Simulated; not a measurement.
Geometry relaxation of CH4OSi

CH4OSi, computed with PBE0/def2-SVP, RKS.

The geometry comes from this level: PBE0-D4/def2-TZVP. Figures and captions count atoms from 1; the log counts them from 0 in places.

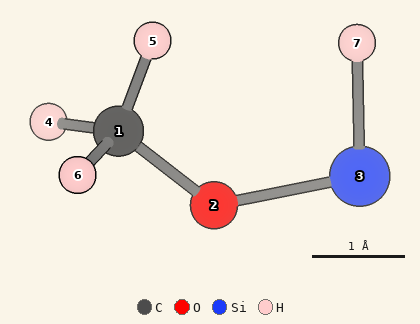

*The structure as given in the input (ball-and-stick view, seen at a tilt; atoms are numbered from 1 in the order of the input).*

Bond lengths as drawn: C–H 1.09 to 1.10 Å, C–O 1.41 Å, H–Si 1.55 Å and O–Si 1.64 Å.

### Input file
```yaml
crystal:
  periodic: [false, false, false]
  atoms:
    - {symbol: C, position_ang: [-0.512400, 0.485500, -0.338500]}
    - {symbol: O, position_ang: [-0.443200, -0.446500, 0.717600]}
    - {symbol: Si, position_ang: [0.796900, -1.387300, 1.229900]}
    - {symbol: H, position_ang: [-1.296400, 0.180800, -1.035500]}
    - {symbol: H, position_ang: [0.443800, 0.547500, -0.868700]}
    - {symbol: H, position_ang: [-0.769300, 1.467500, 0.065400]}
    - {symbol: H, position_ang: [1.841700, -0.915600, 0.184100]}
basis:
  gaussian:
    orbitals: def2-SVP
hamiltonian:
  xc: {name: PBE0}
relax: {}
```

Launch command:
```bash
dft run run.yaml --threads 1 --pin off --max-ram 3480MiB --events-out events.jsonl --progress --plain --runs-dir runs
```

### Log
```
The last accepted step is kept in runs//last_step.txt (removed where the run ends without a failure and the disk answers)
Functional definition: PBE0
  name "PBE0"
  parameter a = 0.25
  parameter kappa = 0.804
  parameter beta = 0.06672455060314922
  exchange = (1 - a)*pbe_x(kappa = kappa, mu = beta*pi^2/3) + a*exact_x
  correlation = pbe_c(beta = beta)
696 factors; integrals over basis functions are off by at most 3.3e-4 eV
mean field evaluation 1: about -11010.3963 eV, gradient 4.2e1 eV
mean field evaluation 2: about -10999.0608 eV, gradient 8.5e1 eV
mean field evaluation 4: about -11014.1183 eV, gradient 3.6e0 eV
mean field evaluation 8: about -11014.1473 eV, gradient 1.2e-2 eV
mean field -11014.14729953 eV, -404.7624476005 hartree, gradient 1.8e-5 eV, S^2 0.000000; 0 other end points of the search recorded, 0 dependent functions left out
the calculation of the forces begins
reference -11014.14732360 eV, -404.7624484851 hartree; 16, 16 occupied and 50, 50 virtual orbitals, 696 factors
relax step   1: F+E_penalty+E_count = -11014.14729953 eV  Δ(F+E_penalty+E_count) = +0.000e0 eV  max|allowed force component| = 5.103e-1 eV/Å  Δτ_max = 0.0000 Å  (23 SCF iters, accepted)
these checks for a lower state are left out or cut short: starts, cluster_reference, orbital_swaps, neighbouring_geometries, increment
696 factors; integrals over basis functions are off by at most 3.3e-4 eV
mean field evaluation 16: about -11014.1580 eV, gradient 1.5e-3 eV
mean field -11014.15844403 eV, -404.7628571533 hartree, gradient 3.4e-5 eV, S^2 0.000000; 0 other end points of the search recorded, 0 dependent functions left out
the calculation of the forces begins
reference -11014.15846806 eV, -404.7628580363 hartree; 16, 16 occupied and 50, 50 virtual orbitals, 696 factors
relax step   2: F+E_penalty+E_count = -11014.15844403 eV  Δ(F+E_penalty+E_count) = -1.114e-2 eV  max|allowed force component| = 3.237e-1 eV/Å  Δτ_max = 0.0134 Å  (25 SCF iters, accepted)
these checks for a lower state are left out or cut short: starts, cluster_reference, orbital_swaps, neighbouring_geometries, increment
696 factors; integrals over basis functions are off by at most 3.4e-4 eV
mean field -11014.16218221 eV, -404.7629945289 hartree, gradient 3.4e-5 eV, S^2 0.000000; 0 other end points of the search recorded, 0 dependent functions left out
the calculation of the forces begins
reference -11014.16220617 eV, -404.7629954093 hartree; 16, 16 occupied and 50, 50 virtual orbitals, 696 factors
relax step   3: F+E_penalty+E_count = -11014.16218221 eV  Δ(F+E_penalty+E_count) = -3.738e-3 eV  max|allowed force component| = 3.440e-2 eV/Å  Δτ_max = 0.0163 Å  (24 SCF iters, accepted)
these checks for a lower state are left out or cut short: starts, cluster_reference, orbital_swaps, neighbouring_geometries, increment
696 factors; integrals over basis functions are off by at most 3.4e-4 eV
mean field -11014.16222695 eV, -404.7629961730 hartree, gradient 3.5e-5 eV, S^2 0.000000; 0 other end points of the search recorded, 0 dependent functions left out
the calculation of the forces begins
reference -11014.16225089 eV, -404.7629970529 hartree; 16, 16 occupied and 50, 50 virtual orbitals, 696 factors
relax step   4: F+E_penalty+E_count = -11014.16222695 eV  Δ(F+E_penalty+E_count) = -4.474e-5 eV  max|allowed force component| = 6.178e-3 eV/Å  Δτ_max = 0.0024 Å  (18 SCF iters, accepted)
696 factors; integrals over basis functions are off by at most 3.4e-4 eV
mean field evaluation 32: about -10997.6810 eV, gradient 8.8e1 eV
```

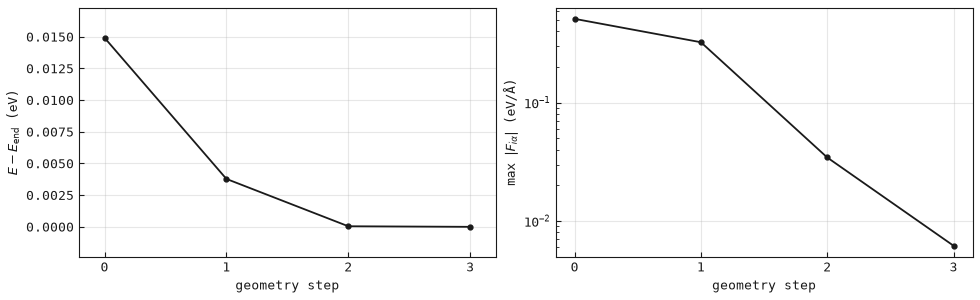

*Progress of the relaxation, step by step (the first geometry is step 0 here and step 1 in the log).*

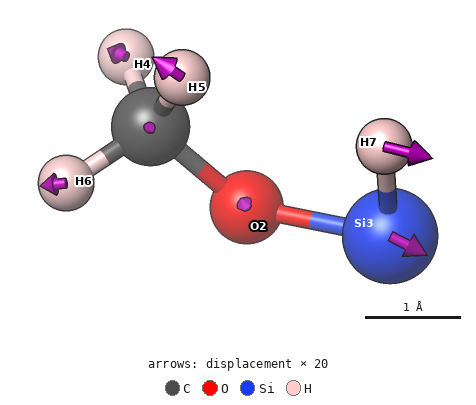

*The starting structure with the displacements as pink arrows, magnified 20 times (ball-and-stick view, seen at a tilt). The two geometries are laid on each other by the best rigid fit.*

The energy falls by 0.015 eV in 3 geometry steps. Largest force component: 0.51 eV/Å at the start, 0.0062 eV/Å at the end. The atom that moves furthest after the best rigid fit is H7 (0.028 Å). By element the largest moves are H 0.028 Å, Si 0.023 Å, O 0.008 Å, C 0.005 Å. Distances before and after: O2–Si3 1.639 → 1.661 Å, C1–H5 1.095 → 1.105 Å, C1–H4 1.092 → 1.102 Å, C1–O2 1.410 → 1.402 Å. (Atoms are counted from 1 in the order of the input.)

```
mean field -11014.16222695 eV, -404.7629961730 hartree, gradient 3.5e-5 eV, S^2 0.000000; 1 other end points of the search recorded, 0 dependent functions left out
the calculation of the forces begins
reference -11014.16225089 eV, -404.7629970529 hartree; 16, 16 occupied and 50, 50 virtual orbitals, 696 factors
Total energy: -11014.16225089 eV, -404.7629970529 hartree
Atom 0 at    -0.516673     0.485714    -0.336430 Å, force    -0.001765    -0.004101     0.005479 eV/Å
Atom 1 at    -0.439895    -0.441898     0.711555 Å, force    -0.001711     0.000461     0.000862 eV/Å
Atom 2 at     0.806042    -1.402735     1.243812 Å, force     0.002074     0.004314    -0.006178 eV/Å
Atom 3 at    -1.308751     0.184426    -1.040983 Å, force     0.001975     0.001915    -0.000674 eV/Å
Atom 4 at     0.440843     0.562098    -0.883078 Å, force    -0.000903     0.000701    -0.000232 eV/Å
Atom 5 at    -0.780459     1.477653     0.064883 Å, force     0.000757    -0.000487    -0.002536 eV/Å
Atom 6 at     1.859993    -0.933358     0.194541 Å, force    -0.000427    -0.002803     0.003278 eV/Å
Dipole moment:    -0.007048     0.231901    -0.267693 e Å
```

### Trajectory as extended XYZ (Å, eV, eV/Å), 4 frames, from step=1 to step=4
```
7
Properties=species:S:1:pos:R:3:forces:R:3 step=1 energy=-11014.14730
C    -0.5124    0.4855   -0.3385   -0.0141  -0.3470   0.4148
O    -0.4432   -0.4465    0.7176   -0.4647   0.5103  -0.3764
Si    0.7969   -1.3873    1.2299    0.4423  -0.4844   0.3569
H    -1.2964    0.1808   -1.0355   -0.2194  -0.0480  -0.2115
H     0.4438    0.5475   -0.8687    0.2591   0.0454  -0.1764
H    -0.7693    1.4675    0.0654   -0.0817   0.2859   0.0745
H     1.8417   -0.9156    0.1841    0.0785   0.0377  -0.0819
7
Properties=species:S:1:pos:R:3:forces:R:3 step=2 energy=-11014.15844
C    -0.5146    0.4859   -0.3379   -0.0054  -0.1862   0.2205
O    -0.4414   -0.4454    0.7156   -0.2673   0.3237  -0.2510
Si    0.8006   -1.3952    1.2376    0.2683  -0.2467   0.1611
H    -1.3042    0.1822   -1.0392   -0.0614  -0.0064  -0.0671
H     0.4445    0.5540   -0.8762    0.0699   0.0233  -0.0603
H    -0.7754    1.4741    0.0660   -0.0233   0.0866   0.0128
H     1.8515   -0.9236    0.1883    0.0191   0.0057  -0.0161
7
Properties=species:S:1:pos:R:3:forces:R:3 step=3 energy=-11014.16218
C    -0.5172    0.4864   -0.3370    0.0076  -0.0326   0.0344
O    -0.4404   -0.4419    0.7116   -0.0037   0.0199  -0.0207
Si    0.8058   -1.4022    1.2434    0.0124  -0.0026  -0.0031
H    -1.3094    0.1846   -1.0410    0.0003   0.0034  -0.0062
H     0.4409    0.5613   -0.8825   -0.0038   0.0077  -0.0071
H    -0.7808    1.4779    0.0651    0.0007   0.0050  -0.0045
H     1.8622   -0.9342    0.1947   -0.0135  -0.0008   0.0072
7
Properties=species:S:1:pos:R:3:forces:R:3 step=4 energy=-11014.16223
C    -0.5167    0.4857   -0.3364   -0.0018  -0.0041   0.0055
O    -0.4399   -0.4419    0.7116   -0.0017   0.0005   0.0009
Si    0.8060   -1.4027    1.2438    0.0021   0.0043  -0.0062
H    -1.3088    0.1844   -1.0410    0.0020   0.0019  -0.0007
H     0.4408    0.5621   -0.8831   -0.0009   0.0007  -0.0002
H    -0.7805    1.4777    0.0649    0.0008  -0.0005  -0.0025
H     1.8600   -0.9334    0.1945   -0.0004  -0.0028   0.0033
```

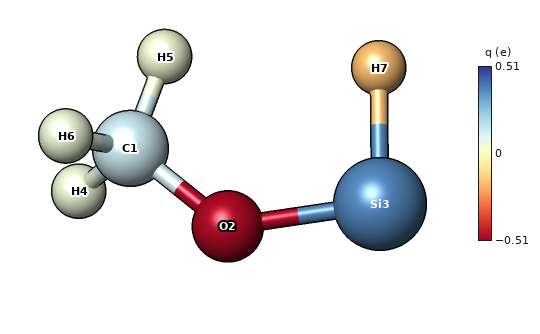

*Mulliken charges, as the colour of each atom (ball-and-stick view, seen at a tilt; atoms are numbered from 1 in the order of the input).*

By element: C +0.13, O −0.48, Si +0.37 and H −0.16 to +0.05 e.

### Summary

| quantity | value |
| --- | --- |
| outcome | converged |
| total energy | −404.762997 hartree |
| basis functions | 66 |
| largest force | 0.008 eV/Å |
| SCF solution under orbital rotations | stable |
| dipole moment | 1.70 D |
| hardware | 1 thread of Intel Xeon (Granite Rapids), 32 GiB of memory available, shared host |
| wall time | 4.5 s |
| peak memory | 0.15 GiB |
